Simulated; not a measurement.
# 1T-MgF₂ monolayer from above and from the side

1T-MgF₂ monolayer; a = 3.095 Å in the plane. The picture shows the structure after relaxing cell and atoms with PBE with D3(BJ) dispersion.

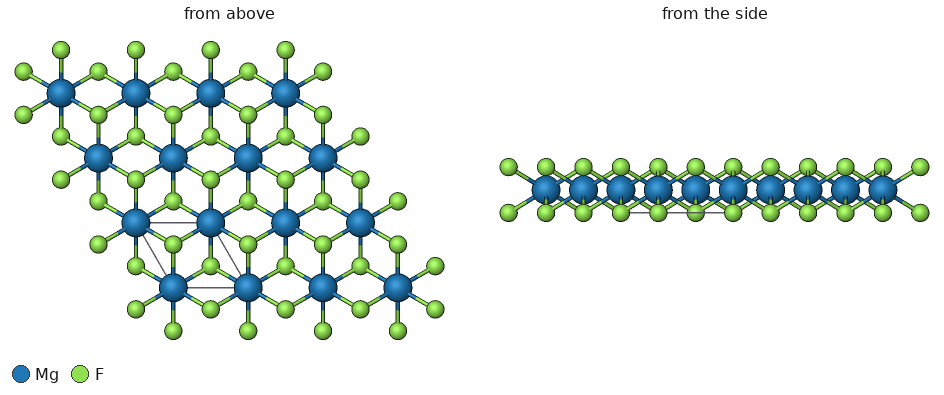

From bottom to top the planes hold F, Mg, F, and the layer measures 1.89 Å from the lowest to the highest nuclei. Each Mg has six F neighbours, 2.02 Å away, at the corners of a distorted octahedron. Seen from above, the upper and lower neighbours of Mg show at different places, turned by about 60°, which tells the octahedron from a prism.

The run (cell relaxation, PBE-D3(BJ), MgF2, 3 atoms, k-mesh 12×12×1, cutoff 420 eV) took 22 s on 2 threads of AMD EPYC 7B13 (Zen 3), shared host.
